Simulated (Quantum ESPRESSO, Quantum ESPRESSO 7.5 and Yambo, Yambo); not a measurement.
## InSe (GaSe-type monolayer): Bethe-Salpeter spectra with Yambo

Wanted: excitons and ε₂ of InSe (GaSe-type monolayer), with cost.

Main program and level: Quantum ESPRESSO 7.5 and Yambo 5.3.0; PBE and many-body steps on it, plane waves.

## 1. The structure

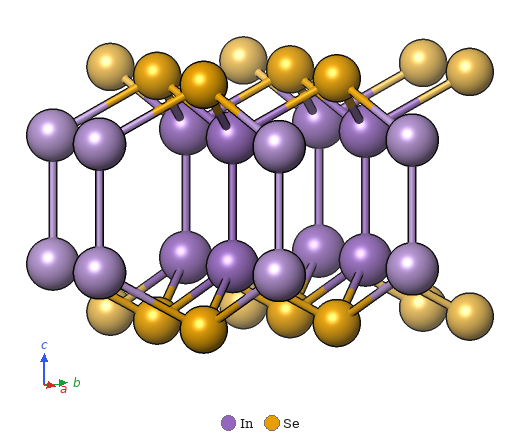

The starting structure, seen from the side, with the c axis up (indium purple, selenium orange). 2×2×1 cells are drawn. Some periodic images of atoms are drawn too.

The cell holds 4 atoms: 2 In and 2 Se. Its edges and angles: a = 4.088 Å, b = 4.088 Å, c = 19.000 Å, α = 90.0°, β = 90.0°, γ = 120.0°. Vacuum lies along c.

The structure was relaxed with PBE. The runs that relaxed it are not among those shown.

## 2. Empty states on the mesh, 6×6×1 mesh, 123 bands

This step: Quantum ESPRESSO 7.5; DFT, PBE, plane waves, norm-conserving pseudopotentials.

The sums over transitions need many empty states on a uniform mesh; this step solves for them.

The input, pw.in:

```
&control
  calculation = 'nscf'
  prefix = 'x'
  outdir = 'o'
  pseudo_dir = 'pseudo'
/
&system
  ibrav = 0
  nat = 4
  ntyp = 2
  ecutwfc = 104.0
  nbnd = 123
  force_symmorphic = .true.
/
&electrons
  conv_thr = 1e-9
  electron_maxstep = 80
  diago_full_acc = .true.
  diago_thr_init = 5e-6
/
ATOMIC_SPECIES
  In 114.82 In.upf
  Se 78.971 Se.upf
CELL_PARAMETERS angstrom
  4.0881430588 -0.0000000002 0.0000000000
  -2.0440715292 3.5404357433 0.0000000000
  0.0000000000 0.0000000000 19.0000000000
ATOMIC_POSITIONS crystal
  In 0.3333333333 0.6666666667 0.5743530477
  In 0.3333333333 0.6666666667 0.4256469523
  Se 0.6666666667 0.3333333333 0.6413632745
  Se 0.6666666667 0.3333333333 0.3586367255
K_POINTS automatic
  6 6 1 0 0 0
```

Command:

```sh
OMP_NUM_THREADS=1 mpirun -n 8 pw.x -nk 4 -in pw.in > pw.out
```

Log:

```text
Program PWSCF v.7.5 starts

     This program is part of the open-source Quantum ESPRESSO suite
     for quantum simulation of materials; please cite
         "P. Giannozzi et al., J. Phys.:Condens. Matter 21 395502 (2009);
         "P. Giannozzi et al., J. Phys.:Condens. Matter 29 465901 (2017);
         "P. Giannozzi et al., J. Chem. Phys. 152 154105 (2020);
     in publications or presentations arising from this work. More details at

     Atomic positions and unit cell read from directory:
     o/x.save/

     Message from routine setup:
[...]
14.5413  14.6129  14.8276  15.0727  15.1842  15.8015  15.8307  16.2763
     [... 4 further rows ...]
    24.0250  24.3545  24.7257  24.7568  24.8137  24.9434  25.2565  25.5577
    25.8579  26.0430  26.3640

          k =-0.0000-0.5774 0.0000 ( 33210 PWs)   bands (ev):

     [... further k-points ...]

     highest occupied, lowest unoccupied level (ev):     0.0990    1.4910

     XML data file, pseudopotentials, collected wavefunctions

=------------------------------------------------------------------------------=
   JOB DONE.
=------------------------------------------------------------------------------=
```

It took 55 s on 8 MPI ranks of Arm Neoverse V2, shared host; peak memory 2.1 GiB.

This step gave:

* gap: 1.392 eV
* k of the valence top: 0, 0.1667, 0
* k of the conduction bottom: 0, 0, 0
* least direct gap: 1.457 eV
* k points computed: 7
* lowest point of the top converged band, above the valence top: 25.54 eV

On this mesh the gap is 1.392 eV.

The density comes from a self-consistent run that is not shown.

## 3. Conversion and set-up

This step: Yambo 5.3.0; conversion and set-up on PBE, plane waves, norm-conserving pseudopotentials.

The states are converted to the many-body program's format and the q mesh is built.

Command:

```sh
(cd o/x.save; p2y > p2y.log; mv SAVE ../..); yambo > setup.log
```

Log:

```text
 Yambo, version 5.3.0

 [02] CORE Variables Setup
 =========================

  [02.01] Unit cells
  ==================

  Cell kind             :  HCP
  Atoms in the cell     :  In  Se
  number of In atoms    :  2
  number of Se atoms    :  2

  List of atomic masses
  Mass of In    :  114.8200
  Mass of Se    :  78.97100

  List of atomic coordinates    : [cc]
  In1       : -0.13431E-09   4.4603       20.622      order 1
  In2       : -0.13431E-09   4.4603       15.283      order 2
  Se1       :   3.86274   2.23015  23.02802  order 3
[...]
BZ  Q-points                                      :   36

 K/Q-points units:
 rlu = crystal or reduced units; cc = cartesian coordinates; iku = interal k-units

 Q [1]          [rlu]:  0.000000  0.000000  0.000000
 Q [2]          [rlu]: -0.10595E-16  0.16667       0.0000
 Q [3]          [rlu]: -0.21190E-16  0.33333       0.0000
 Q [4]          [rlu]:  0.31785E-16 -0.50000       0.0000
 Q [5]          [rlu]:  0.166667  0.166667  0.000000
 Q [6]          [rlu]:  0.166667  0.333333  0.000000
 Q [7]          [rlu]:  0.333333  0.333333  0.000000

  [03.01] X indexes
  =================

   [03.01.01] Sigma indexes
   ========================

 [06] Game Over & Game summary
```

## 4. Screening and self-energy, 6×6×1 mesh, 123 bands, screening to 88.4 eV

G0W0 replaces the xc potential by the self-energy, built once from these orbitals. Only a window of levels is corrected, while the sums run over the empty bands that the input names.

This step: G0W0 on PBE, plane waves, norm-conserving pseudopotentials.

The input, gw1.in:

```
HF_and_locXC
gw0
dyson
ppa
em1d
rim_cut
rim_w
RandQpts= 3000000
RandGvec= 100 RL
CUTGeo= "slab z"
RandGvecW= 9 RL
EXXRLvcs= 104 Ry
VXCRLvcs= 416 Ry
Chimod= "HARTREE"
% BndsRnXp
 1 | 123 |
%
NGsBlkXp= 6.5 Ry
% LongDrXp
 1 | 1 | 0 |
%
% GbndRnge
 1 | 123 |
%
DysSolver= "n"
ExtendOut
PPAPntXp= 27.21138 eV
% QPkrange
 2 | 2 | 44 | 47 |
 1 | 1 | 44 | 47 |
%
```

Command:

```sh
OMP_NUM_THREADS=2 mpirun -n 4 yambo -F gw1.in -J gw1 -C gw1 > gw1.log
```

Log:

```text
 Yambo, version 5.3.0

 [02] CORE Variables Setup
 =========================

  [... cell, symmetries and grids as in the set-up ...]

  [02.05] Energies & Occupations
  ==============================

  [X] === General ===
  [X] Electronic Temperature                        :  0.000000  0.000000 [eV K]
  [X] Bosonic    Temperature                        :  0.000000  0.000000 [eV K]
  [X] Finite Temperature mode                       : no
  [X] El. density                                   :  0.32727E+24 [cm-3]
[...]
Sx RL components                                 :   33345

  QP @ state[ 1 ] K range                          :  1  2
  QP @ state[ 1 ] b range                          :   44   47
  GF energies kind                                 : Perdew, Burke & Ernzerhof(X)+Perdew, Burke & Ernzerhof(C)
  GF WF`s kind                                     : Perdew, Burke & Ernzerhof(X)+Perdew, Burke & Ernzerhof(C)
  Xs energies kind                                 : Perdew, Burke & Ernzerhof(X)+Perdew, Burke & Ernzerhof(C)
  Xs WF`s kind                                     : Perdew, Burke & Ernzerhof(X)+Perdew, Burke & Ernzerhof(C)

 [14] Game Over & Game summary
```

Numbers from this step:

```
G0W0 gap on the points computed              : 2.729 eV
starting gap on the mesh                     : 1.392 eV
k of the valence top                         : 0, 0.1667, 0
k of the conduction bottom                   : 0, 0, 0
least direct G0W0 gap on the computed points : 2.816 eV
```

The gap on the mesh goes from 1.39 eV to 2.73 eV, a correction of +1.34 eV.

The gap opens by 1.337 eV; the next steps shift the empty bands rigidly by 1.359 eV, the correction at the start's least direct gap. The exciton steps add spin-orbit coupling, which this shift does not hold.

## 5. Empty states on the mesh, 6×6×1 mesh, 154 bands

This step: Quantum ESPRESSO 7.5; DFT, PBE with spin-orbit coupling, plane waves, norm-conserving pseudopotentials.

pw.in: that of step 2 with these lines changed.

```diff
@@ -11,4 +11,6 @@
   ecutwfc = 104.0
-  nbnd = 123
+  nbnd = 154
   force_symmorphic = .true.
+  noncolin = .true.
+  lspinorb = .true.
 /
```

Command:

```sh
OMP_NUM_THREADS=1 mpirun -n 8 pw.x -nk 4 -in pw.in > pw.out
```

Log:

```text
[banner, memory and clock lines left out]
Program PWSCF v.7.5 starts

     Atomic positions and unit cell read from directory:
     o/x.save/

     Message from routine setup:
     using ibrav=0 with symmetry is DISCOURAGED, use correct ibrav instead

     bravais-lattice index     =            0
     lattice parameter (alat)  =       7.7255  a.u.
     unit-cell volume          =    1855.8078 (a.u.)^3
     number of atoms/cell      =            4
     number of atomic types    =            2
     number of electrons       =        90.00
[...]
-206.8809-206.8809-206.8809-206.8809-150.3532-150.3532-150.3532-150.3532
  -144.4964-144.4964-144.4964-144.4964-144.4664-144.4664-144.4664-144.4664
  -114.5481-114.5481-114.5469-114.5469 -77.6537 -77.6537 -77.6494 -77.6494
[...]
-11.6175 -11.6175 -11.5338 -11.5338  -5.1302  -5.1302  -4.0649  -4.0649
     [... 8 further rows ...]
    14.5480  14.5480  14.6156  14.6156  14.8276  14.8276  15.0740  15.0740
    15.1914  15.1914

          k =-0.0000-0.5774 0.0000 ( 33210 PWs)   bands (ev):

     [... further k-points ...]

     highest occupied, lowest unoccupied level (ev):     0.1216    1.5005

     XML data file, pseudopotentials, collected wavefunctions
```

The job ended after 1.8 min (8 MPI ranks; peak memory 4.4 GiB; 14 min of CPU time).

Numbers from this step:

| Item | Value |
| --- | --- |
| gap | 1.379 eV |
| k of the valence top | 0, 0.1667, 0 |
| k of the conduction bottom | 0, 0, 0 |
| least direct gap | 1.414 eV |
| k points computed | 7 |
| lowest point of the top converged band, above the valence top | 14.50 eV |

On this mesh the gap is 1.379 eV.

The density comes from a self-consistent run that is not shown, made with spin-orbit coupling and fully relativistic files.

## 6. Conversion and set-up

This step: Yambo 5.3.0; conversion and set-up on PBE with spin-orbit coupling, plane waves, norm-conserving pseudopotentials.

Command:

```sh
(cd o/x.save; p2y > p2y.log; mv SAVE ../..); yambo > setup.log
```

Log:

```text
 Yambo, version 5.3.0

 [02] CORE Variables Setup
 =========================

  [02.01] Unit cells
  ==================

  Cell kind             :  HCP
  Atoms in the cell     :  In  Se
  number of In atoms    :  2
  number of Se atoms    :  2

  List of atomic masses
  Mass of In    :  114.8200
  Mass of Se    :  78.97100

  List of atomic coordinates    : [cc]
  In1       : -0.13431E-09   4.4603       20.622      order 1
  In2       : -0.13431E-09   4.4603       15.283      order 2
  Se1       :   3.86274   2.23015  23.02802  order 3
[...]
BZ  Q-points                                      :   36

 K/Q-points units:
 rlu = crystal or reduced units; cc = cartesian coordinates; iku = interal k-units

 Q [1]          [rlu]:  0.000000  0.000000  0.000000
 Q [2]          [rlu]: -0.10595E-16  0.16667       0.0000
 Q [3]          [rlu]: -0.21190E-16  0.33333       0.0000
 Q [4]          [rlu]:  0.31785E-16 -0.50000       0.0000
 Q [5]          [rlu]:  0.166667  0.166667  0.000000
 Q [6]          [rlu]:  0.166667  0.333333  0.000000
 Q [7]          [rlu]:  0.333333  0.333333  0.000000

  [03.01] X indexes
  =================

   [03.01.01] Sigma indexes
   ========================

 [06] Game Over & Game summary
```

(Continued in part 2 of 3.)

[Paths, hosts, dates, memory and timing lines, banners, echoed tables and standing remarks are left out of the program output.]

[Logs are printed without paths, hosts, clocks, repeated set-up lines and the standing remarks that a program may print on its own settings, such as how far it seeks lower states.]

[Runs of the session that timed out or met a known fault of the program may be left out.]

[Hosts, paths, dates, database ids (printed as entryN), source tags and the programs' standing remarks are cut or masked in the printed files.]
